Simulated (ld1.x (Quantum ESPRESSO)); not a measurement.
# An ultrasoft potential for ytterbium, from input to tests

Do these settings give a usable potential? It is generated, then checked for transferability, scattering, ghosts and hardness.

Method: ld1.x (Quantum ESPRESSO) 7.5, PBE, scalar-relativistic.

## (1) Starting point

The settings as typed:

| Quantity | Value |
| --- | --- |
| element | ytterbium (Yb, Z = 70) |
| type | ultrasoft |
| frozen core | [Kr] 4d10 |
| valence charge | 24 |
| reference configuration | 4f14 5s2 5p6 5d0 6s1 6p1 |
| partial waves | 5s (bound): rcut 1.55, rcutus 1.70 bohr; 6s (bound): rcut 1.55, rcutus 1.70 bohr; 5p (bound): rcut 2.15, rcutus 2.30 bohr; 6p (bound): rcut 2.15, rcutus 2.30 bohr; 5d (bound, empty): rcut 2.30, rcutus 3.00 bohr; 5d channel at 3.3 Ry: rcut 2.30, rcutus 3.00 bohr; 4f (bound): rcut 1.05, rcutus 1.40 bohr; 4f channel at 0.4 Ry: rcut 1.05, rcutus 1.40 bohr |
| local potential | all-electron potential smoothed inside 1.10 bohr (lloc = -1) |
| core correction | not asked for |
| augmentation charge | PSQ, inside the norm-conserving radii |

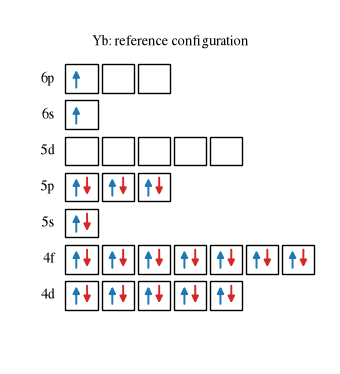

The outer shells as boxes. The arrows follow Hund's rule for the drawing; the calculation itself is spin-unpolarised.

An earlier all-electron run gives the scale for the radii.

All-electron outer shells of the reference configuration (PBE, scalar-relativistic, ld1.x):

```tsv
shell	level (eV)	outermost node (bohr)	outermost maximum (bohr)
4p	-339.82	0.26	0.48
4d	-179.50	0.24	0.49
5s	-56.56	0.58	1.07
5p	-29.05	0.62	1.24
6s	-4.82	1.46	3.20
4f	-4.59	–	0.49
6p	-1.79	1.80	4.54
5d	-1.74	0.70	2.02
```

## (2) Generation

Contents of Yb.in:

```
 &input
   title='Yb', zed=70., rel=1, dft='PBE', iswitch=3,
   config='[Xe] 4f14 5d0 6s1 6p1',
   nld=4, rlderiv=3.25, eminld=-6.0, emaxld=5.0, deld=0.02
 /
 &inputp
   pseudotype=3, tm=.true., lloc=-1, rcloc=1.10,
   nlcc=.false.,
   which_augfun='PSQ', rmatch_augfun_nc=.true.,
   file_pseudopw='Yb.UPF', file_wfcaegen='ae.wfc', file_wfcncgen='nc.wfc', file_beta='beta', file_chi='chi', file_wfcusgen='us.wfc'
 /
8
5S  1  0   2.00   0.00  1.55  1.70  0.0
6S  2  0   1.00   0.00  1.55  1.70  0.0
5P  2  1   6.00   0.00  2.15  2.30  0.0
6P  3  1   1.00   0.00  2.15  2.30  0.0
5D  3  2   0.00   0.00  2.30  3.00  0.0
5D  3  2   0.00   3.30  2.30  3.00  0.0
4F  4  3  14.00   0.00  1.05  1.40  0.0
4F  4  3   0.00   0.40  1.05  1.40  0.0
 &test
   configts(1)='4f14 5s2 5p6 5d0 6s1 6p1'
 /
```

Launch:

```
$ ld1.x < Yb.in > Yb.out
```

The output, Yb.out (without the banner and most projector matrices):

```text
     Program LD1 v.7.5
     --------------------------- All-electron run ----------------------------

     Yb
     scalar relativistic calculation

     atomic number is 70.00
     dft =PBE   lsd =0 sic =0 latt =0  beta=0.20 tr2=1.0E-14
     Exchange-correlation= PBE
                           (   1   4   3   4   0   0   0)
     mesh =1269 r(mesh) =  99.63413 a.u. xmin = -7.00 dx = 0.01250
     1 Ry =  13.60569312 eV, c = 137.03599908

     n l     nl                  e(Ry)          e(Ha)          e(eV)
     1 0     1S 1( 2.00)     -4501.6013     -2250.8007    -61247.4063
     2 0     2S 1( 2.00)      -762.7711      -381.3856    -10378.0302
     2 1     2P 1( 6.00)      -672.2046      -336.1023     -9145.8096
     3 0     3S 1( 2.00)      -172.0154       -86.0077     -2340.3881
     3 1     3P 1( 6.00)      -144.7197       -72.3598     -1969.0117
     4 0     4S 1( 2.00)       -33.9330       -16.9665      -461.6815
     4 1     4P 1( 6.00)       -24.9760       -12.4880      -339.8158
     3 2     3D 1(10.00)      -111.5134       -55.7567     -1517.2173
     5 0     5S 1( 2.00)        -4.1574        -2.0787       -56.5649
     5 1     5P 1( 6.00)        -2.1351        -1.0676       -29.0500
     4 2     4D 1(10.00)       -13.1931        -6.5966      -179.5018
     4 3     4F 1(14.00)        -0.3377        -0.1688        -4.5941
     5 2     5D 1( 0.00)        -0.1279        -0.0640        -1.7405
     6 0     6S 1( 1.00)        -0.3542        -0.1771        -4.8194
     6 1     6P 1( 1.00)        -0.1317        -0.0658        -1.7916

     final scf error:  8.8E-15 reached in  39 iterations

     Etot =  -28119.403492 Ry,  -14059.701746 Ha, -382583.974716 eV

     Ekin =   30648.005468 Ry,   15324.002734 Ha,  416987.357228 eV
     Encl =  -69216.186689 Ry,  -34608.093344 Ha, -941734.195229 eV
     Eh   =   11034.252093 Ry,    5517.126047 Ha,  150128.647821 eV
     Exc  =    -585.474365 Ry,    -292.737182 Ha,   -7965.784536 eV

     normalization and overlap integrals

     s(1S/1S) =  1.000000  <r> =   0.0197  <r2> =    0.0005  r(max) =   0.0123
     s(2S/2S) =  1.000000  <r> =   0.0833  <r2> =    0.0082  r(max) =   0.0708
     s(2P/2P) =  1.000000  <r> =   0.0741  <r2> =    0.0067  r(max) =   0.0572
     s(3S/3S) =  1.000000  <r> =   0.2167  <r2> =    0.0537  r(max) =   0.1997
     s(3P/3P) =  1.000000  <r> =   0.2162  <r2> =    0.0542  r(max) =   0.1972
     s(4S/4S) =  1.000000  <r> =   0.4879  <r2> =    0.2688  r(max) =   0.4557
     s(4P/4P) =  1.000000  <r> =   0.5183  <r2> =    0.3057  r(max) =   0.4790
     s(3D/3D) =  1.000000  <r> =   0.1961  <r2> =    0.0451  r(max) =   0.1595
     s(5S/5S) =  1.000000  <r> =   1.2081  <r2> =    1.6459  r(max) =   1.0661
     s(5P/5P) =  1.000000  <r> =   1.4478  <r2> =    2.3947  r(max) =   1.2386
     s(4D/4D) =  1.000000  <r> =   0.5601  <r2> =    0.3644  r(max) =   0.4912
     s(4F/4F) =  1.000000  <r> =   0.7881  <r2> =    0.8711  r(max) =   0.4851
     s(5D/5D) =  1.000000  <r> =   3.3440  <r2> =   14.4937  r(max) =   2.0168
     s(6S/6S) =  1.000000  <r> =   3.8225  <r2> =   16.6745  r(max) =   3.2027
     s(6P/6P) =  1.000000  <r> =   5.4983  <r2> =   34.8038  r(max) =   4.5449

     ------------------------ End of All-electron run ------------------------

     --------------------- Generating US pseudopotential ---------------------

      Generating local potential from pseudized AE potential:
      Matching radius rcloc =   1.1000

      Local pseudo, rcloc= 1.107 Estimated cut-off energy=    20.28 Ry
      Wfc-us  5S rcutus= 1.693  Estimated cut-off energy=    18.46 Ry
      Wfc-us  6S rcutus= 1.693  Estimated cut-off energy=    34.99 Ry
      Wfc-us  5P rcutus= 2.285  Estimated cut-off energy=    16.27 Ry
      Wfc-us  6P rcutus= 2.285  Estimated cut-off energy=    30.03 Ry
      Wfc-us  5D rcutus= 3.009  Estimated cut-off energy=    12.50 Ry
      Wfc-us  5D rcutus= 3.009  Estimated cut-off energy=    13.56 Ry
      Wfc-us  4F rcutus= 1.386  Estimated cut-off energy=    83.04 Ry
      Wfc-us  4F rcutus= 1.386  Estimated cut-off energy=   110.91 Ry

     Q pseudized with Bessel functions
     Expected ecutrho=     514.7705 due to l1=  3   l2=  3

     ------------------- End of pseudopotential generation -------------------

     [... the all-electron block is printed once more ...]


     Computing logarithmic derivative in   3.26342
     Computing logarithmic derivative in   3.26342
     Computing the partial wave expansion
     R is outside the sphere for l=    0 j= 0.00
     R is outside the sphere for l=    0 j= 0.00
     R is outside the sphere for l=    1 j= 0.00
     R is outside the sphere for l=    1 j= 0.00
     R is outside the sphere for l=    2 j= 0.00
     R is outside the sphere for l=    2 j= 0.00
     R is outside the sphere for l=    3 j= 0.00
     R is outside the sphere for l=    3 j= 0.00

     ---------------------- Testing the pseudopotential ----------------------

     Yb
     scalar relativistic calculation

     atomic number is 70.00   valence charge is 24.00
     dft =PBE   lsd =0 sic =0 latt =0  beta=0.20 tr2=1.0E-14
     mesh =1269 r(mesh) =  99.63413 xmin = -7.00 dx = 0.01250

     n l     nl             e AE (Ry)        e PS (Ry)    De AE-PS (Ry)
     4 3     4F   1(14.00)       -0.33766       -0.33765       -0.00001
     1 0     5S   1( 2.00)       -4.15744       -4.15741       -0.00004
     2 1     5P   1( 6.00)       -2.13514       -2.13511       -0.00003
     3 2     5D   1( 0.00)       -0.12793       -0.12792       -0.00001
     2 0     6S   1( 1.00)       -0.35422       -0.35421       -0.00001
     3 1     6P   1( 1.00)       -0.13168       -0.13168       -0.00000

     eps = 8.7E-15  iter =  9

     Etot =  -28119.403492 Ry,  -14059.701746 Ha, -382583.974716 eV
     Etotps =  -491.686901 Ry,    -245.843451 Ha,   -6689.741094 eV

     Ekin =      85.921389 Ry,      42.960695 Ha,    1169.020055 eV
     Encl =   -1294.007004 Ry,    -647.003502 Ha,  -17605.862202 eV
     Ehrt =     478.858273 Ry,     239.429137 Ha,    6515.198716 eV
     Ecxc =     -43.870537 Ry,     -21.935268 Ha,    -596.889061 eV
     Epseu=     281.410977 Ry,     140.705489 Ha,    3828.791398 eV

     ---------------------- End of pseudopotential test ----------------------
```

It took 2.8 s on 1 thread of Neoverse-V2, shared host. This counts the later configuration tests of the new file too.

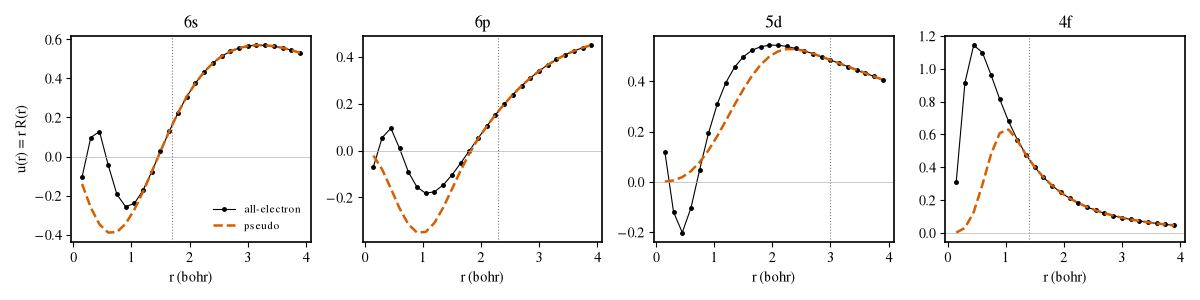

Bound waves of the atom and their pseudo partners (6s, 6p, 5d, 4f), with the matching radii dotted. The curves join 26 sampled radii, too few to resolve the innermost nodes.

## (3) Configuration tests

Contents of Yb.test.in:

```
 &input
   title='Yb', zed=70., rel=1, dft='PBE', iswitch=2,
   config='[Xe] 4f14 5d0 6s1 6p1'
 /
 &test
   file_pseudo='Yb.UPF', nconf=8,
   configts(1)='4f14 5s2 5p6 5d0 6s1 6p1',
   configts(2)='4f14 5s2 5p6 5d0 6s2 6p0',
   configts(3)='4f14 5s2 5p6 5d0 6s1 6p0',
   configts(4)='4f14 5s2 5p6 5d0 6s0 6p0',
   configts(5)='4f14 5s2 5p6 5d0 6s0 6p2',
   configts(6)='4f13 5s2 5p6 5d0 6s2 6p0',
   configts(7)='4f14 5s2 5p6 5d1 6s0 6p0',
   configts(8)='4f14 5s2 5p6 5d0 6s0 6p1'
 /
```

Launch:

```
$ ld1.x < Yb.test.in > Yb.test.out
```

Yb.test.out, the pseudopotential blocks, each with the warnings that came before it:

```text
     ---------------------- Testing the pseudopotential ----------------------

     Yb
     scalar relativistic calculation

     atomic number is 70.00   valence charge is 24.00
     dft =PBE   lsd =0 sic =0 latt =0  beta=0.20 tr2=1.0E-14
     mesh =1269 r(mesh) =  99.63413 xmin = -7.00 dx = 0.01250

     n l     nl             e AE (Ry)        e PS (Ry)    De AE-PS (Ry)
     4 3     4F   1(14.00)       -0.33766       -0.33765       -0.00001
     1 0     5S   1( 2.00)       -4.15744       -4.15741       -0.00004
     2 1     5P   1( 6.00)       -2.13514       -2.13511       -0.00003
     3 2     5D   1( 0.00)       -0.12793       -0.12792       -0.00001
     2 0     6S   1( 1.00)       -0.35422       -0.35421       -0.00001
     3 1     6P   1( 1.00)       -0.13168       -0.13168       -0.00000

     eps = 8.7E-15  iter =  9

     Etot =  -28119.403492 Ry,  -14059.701746 Ha, -382583.974716 eV
     Etotps =  -491.686901 Ry,    -245.843451 Ha,   -6689.741094 eV

     Ekin =      85.921389 Ry,      42.960695 Ha,    1169.020055 eV
     Encl =   -1294.007004 Ry,    -647.003502 Ha,  -17605.862202 eV
     Ehrt =     478.858273 Ry,     239.429137 Ha,    6515.198716 eV
     Ecxc =     -43.870537 Ry,     -21.935268 Ha,    -596.889061 eV
     Epseu=     281.410977 Ry,     140.705489 Ha,    3828.791398 eV

     ---------------------- End of pseudopotential test ----------------------

     ---------------------- Testing the pseudopotential ----------------------

     Yb
     [...]
     n l     nl             e AE (Ry)        e PS (Ry)    De AE-PS (Ry)
     4 3     4F   1(14.00)       -0.22136       -0.21598       -0.00538  !
     1 0     5S   1( 2.00)       -4.03678       -4.03778        0.00100
     2 1     5P   1( 6.00)       -2.01541       -2.01675        0.00133
     3 2     5D   1( 0.00)       -0.04894       -0.04965        0.00072
     2 0     6S   1( 2.00)       -0.28800       -0.28827        0.00027
     3 1     6P   1( 0.00)       -0.08127       -0.08143        0.00016

     eps = 1.9E-15  iter = 14

     Etot =  -28119.618122 Ry,  -14059.809061 Ha, -382586.894904 eV
     Etotps =  -491.901698 Ry,    -245.950849 Ha,   -6692.663551 eV
     dEtot_ae =      -0.214630 Ry
     dEtot_ps =      -0.214797 Ry,   Delta E=       0.000167 Ry

     [...]
     ---------------------- End of pseudopotential test ----------------------

     ---------------------- Testing the pseudopotential ----------------------

     Yb
     [...]
     n l     nl             e AE (Ry)        e PS (Ry)    De AE-PS (Ry)
     4 3     4F   1(14.00)       -0.71593       -0.71024       -0.00569  !
     1 0     5S   1( 2.00)       -4.53711       -4.53574       -0.00137
     2 1     5P   1( 6.00)       -2.51482       -2.51356       -0.00126
     3 2     5D   1( 0.00)       -0.47471       -0.47498        0.00027
     2 0     6S   1( 1.00)       -0.68165       -0.68169        0.00004
     3 1     6P   1( 0.00)       -0.40642       -0.40695        0.00053

     eps = 2.5E-16  iter = 11

     Etot =  -28119.138079 Ry,  -14059.569039 Ha, -382580.363581 eV
     Etotps =  -491.421245 Ry,    -245.710622 Ha,   -6686.126650 eV
     dEtot_ae =       0.265414 Ry
     dEtot_ps =       0.265657 Ry,   Delta E=      -0.000243 Ry

     [...]
     ---------------------- End of pseudopotential test ----------------------

     ---------------------- Testing the pseudopotential ----------------------

     Yb
     [...]
     n l     nl             e AE (Ry)        e PS (Ry)    De AE-PS (Ry)
     4 3     4F   1(14.00)       -1.29606       -1.29216       -0.00391
     1 0     5S   1( 2.00)       -5.12455       -5.11946       -0.00509  !
     2 1     5P   1( 6.00)       -3.09810       -3.09287       -0.00524  !
     3 2     5D   1( 0.00)       -0.98342       -0.98172       -0.00170
     2 0     6S   1( 0.00)       -1.12126       -1.12038       -0.00088
     3 1     6P   1( 0.00)       -0.76823       -0.77020        0.00197

     eps = 2.5E-15  iter = 11

     Etot =  -28118.238053 Ry,  -14059.119027 Ha, -382568.118113 eV
     Etotps =  -490.521183 Ry,    -245.260591 Ha,   -6673.880682 eV
     dEtot_ae =       1.165439 Ry
     dEtot_ps =       1.165719 Ry,   Delta E=      -0.000280 Ry

     [...]
     ---------------------- End of pseudopotential test ----------------------

     ---------------------- Testing the pseudopotential ----------------------

     Yb
     [...]
     n l     nl             e AE (Ry)        e PS (Ry)    De AE-PS (Ry)
     4 3     4F   1(14.00)       -0.44305       -0.45081        0.00776  !
     1 0     5S   1( 2.00)       -4.26704       -4.26635       -0.00069
     2 1     5P   1( 6.00)       -2.24320       -2.24215       -0.00105
     3 2     5D   1( 0.00)       -0.19968       -0.19865       -0.00104
     2 0     6S   1( 0.00)       -0.40886       -0.40861       -0.00026
     3 1     6P   1( 2.00)       -0.17232       -0.17214       -0.00018

     eps = 7.9E-15  iter = 12

     Etot =  -28119.174089 Ry,  -14059.587045 Ha, -382580.853531 eV
     Etotps =  -491.457435 Ry,    -245.728717 Ha,   -6686.619040 eV
     dEtot_ae =       0.229403 Ry
     dEtot_ps =       0.229467 Ry,   Delta E=      -0.000064 Ry

     [...]
     ---------------------- End of pseudopotential test ----------------------

     Warning: n=4, l=3 expected 0 nodes, found 1
     ---------------------- Testing the pseudopotential ----------------------

     Yb
     [...]
     n l     nl             e AE (Ry)        e PS (Ry)    De AE-PS (Ry)
     4 3     4F   1(13.00)       -1.35653       -1.39344        0.03691  !
     1 0     5S   1( 2.00)       -5.01548       -5.05044        0.03496  !
     2 1     5P   1( 6.00)       -2.92212       -2.96424        0.04212  !
     3 2     5D   1( 0.00)       -0.68391       -0.68868        0.00476
     2 0     6S   1( 2.00)       -0.80325       -0.80613        0.00288
     3 1     6P   1( 0.00)       -0.48045       -0.46972       -0.01073  !

     eps = 9.5E-15  iter = 15

     Etot =  -28118.852446 Ry,  -14059.426223 Ha, -382576.477352 eV
     Etotps =  -491.126805 Ry,    -245.563403 Ha,   -6682.120598 eV
     dEtot_ae =       0.551046 Ry
     dEtot_ps =       0.560096 Ry,   Delta E=      -0.009050 Ry

     [...]
     ---------------------- End of pseudopotential test ----------------------

     ---------------------- Testing the pseudopotential ----------------------

     Yb
     [...]
     n l     nl             e AE (Ry)        e PS (Ry)    De AE-PS (Ry)
     4 3     4F   1(14.00)       -0.61339       -0.60968       -0.00370
     1 0     5S   1( 2.00)       -4.42611       -4.43019        0.00409
     2 1     5P   1( 6.00)       -2.41061       -2.41482        0.00421
     3 2     5D   1( 1.00)       -0.41262       -0.41404        0.00142
     2 0     6S   1( 0.00)       -0.63741       -0.63761        0.00019
     3 1     6P   1( 0.00)       -0.37818       -0.37800       -0.00017

     eps = 7.9E-15  iter = 10

     Etot =  -28118.921872 Ry,  -14059.460936 Ha, -382577.421942 eV
     Etotps =  -491.205633 Ry,    -245.602817 Ha,   -6683.193108 eV
     dEtot_ae =       0.481620 Ry
     dEtot_ps =       0.481268 Ry,   Delta E=       0.000352 Ry

     [...]
     ---------------------- End of pseudopotential test ----------------------

     ---------------------- Testing the pseudopotential ----------------------

     Yb
     [...]
     n l     nl             e AE (Ry)        e PS (Ry)    De AE-PS (Ry)
     4 3     4F   1(14.00)       -0.82539       -0.82897        0.00358
     1 0     5S   1( 2.00)       -4.65066       -4.64767       -0.00299
     2 1     5P   1( 6.00)       -2.62632       -2.62308       -0.00324
     3 2     5D   1( 0.00)       -0.55669       -0.55472       -0.00197
     2 0     6S   1( 0.00)       -0.74517       -0.74426       -0.00091
     3 1     6P   1( 1.00)       -0.46383       -0.46343       -0.00040

     eps = 4.5E-15  iter = 12

     Etot =  -28118.859649 Ry,  -14059.429825 Ha, -382576.575353 eV
     Etotps =  -491.143200 Ry,    -245.571600 Ha,   -6682.343654 eV
     dEtot_ae =       0.543843 Ry
     dEtot_ps =       0.543702 Ry,   Delta E=       0.000141 Ry

     [...]
     ---------------------- End of pseudopotential test ----------------------
```

Excitation and ionisation energies from 4f14 5s2 5p6 5d0 6s1 6p1, with the error of the potential. A star marks tests that logged a warning.

```csv
valence configuration,charge,ΔE all-electron (eV),error AE − PS (meV)
4f14 5s2 5p6 5d0 6s2 6p0,0,-2.920,+2.3
4f14 5s2 5p6 5d0 6s1 6p0,+1,3.611,-3.3
4f14 5s2 5p6 5d0 6s0 6p0,+2,15.857,-3.8
4f14 5s2 5p6 5d0 6s0 6p2,0,3.121,-0.9
4f13 5s2 5p6 5d0 6s2 6p0 *,+1,7.497,-123
4f14 5s2 5p6 5d1 6s0 6p0,+1,6.553,+4.8
4f14 5s2 5p6 5d0 6s0 6p1,+1,7.399,+1.9
```

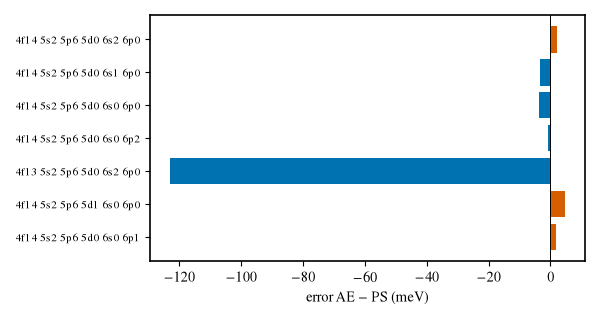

Error of the potential in each test configuration.

## (4) Does it scatter like the atom?

Taken from the files of the generation run. The phase is arctan(r·u′/u) with u = r·R, unwrapped, with energies in Ry. A pole is an energy at which the radial function vanishes at the test radius. The pseudo phase is shifted by a multiple of π to meet the all-electron one at the reference energy. Levels narrower than the energy grid can be missing from the poles. Left out: p, where the overlap operator is not positive , so their phases aren't trusted. The last column is the largest difference on the grid between −1 and +1 Ry.

| channel | radius (bohr) | reference (Ry) | poles AE | poles PS | window around the reference with phases within 0.05 rad (Ry) | largest difference near zero (rad) |
| --- | --- | --- | --- | --- | --- | --- |
| s | 3.26 | -0.35 | -4.14, 1.15 | -4.14, 1.15 | below 3.5 | 0.000 |
| d | 3.26 | -0.13 | 0.37, 4.36 | 0.37, 4.30 | below 1.7 | 0.006 |
| f | 3.26 | -0.34 | -0.32, 2.81 | -0.32, 2.81 | below 4.8 | 0.000 |

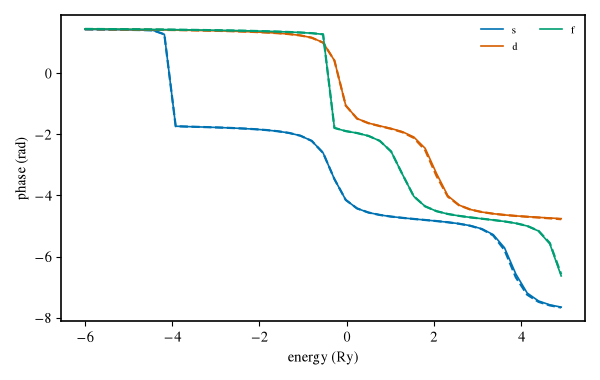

All-electron (solid) and pseudo (dashed) phases against energy.

## (5) Cutoff and ghost test in a Bessel basis

A separate test, outside the generator: the pseudo-atom's Hamiltonian at the reference potential is diagonalised in spherical Bessel functions j_l(qr) that vanish at 20 bohr, with q² up to the cutoff.

No cutoffs are read. The overlap operator is not positive in p (lowest eigenvalue -0.399), so the test is not defined there. Ghost test: ghost state, bound below the all-electron valence or empty levels of the same l: s at -127.9 eV (p not tested).

## (6) Summary of results

```
                                                quantity                                                                value
                                                 cutoffs                                                       not determined
                                            bound ghosts                                                      s at -127.90 eV
                            largest test error (AE − PS)  -123 meV, for 4f13 5s2 5p6 5d0 6s2 6p0 (this test logged a warning)
largest phase difference near zero energy, channels read                                                            0.006 rad
         lowest eigenvalue of the overlap (Bessel basis)                                                           -0.399 (p)
               density cutoff estimated by the generator                                                               515 Ry
```

It has a bound ghost (s), a state that the atom doesn't have, and that rules the file out. The overlap operator is not positive definite in p, so a plane-wave run would break down once the basis is large enough. By total energies transferability is poor: the largest error is 123 meV on 7.5 eV, for 4f13 5s2 5p6 5d0 6s2 6p0. No cutoffs are read. Near zero energy the phases of the channels with partial waves that could be evaluated agree within 0.006 rad.
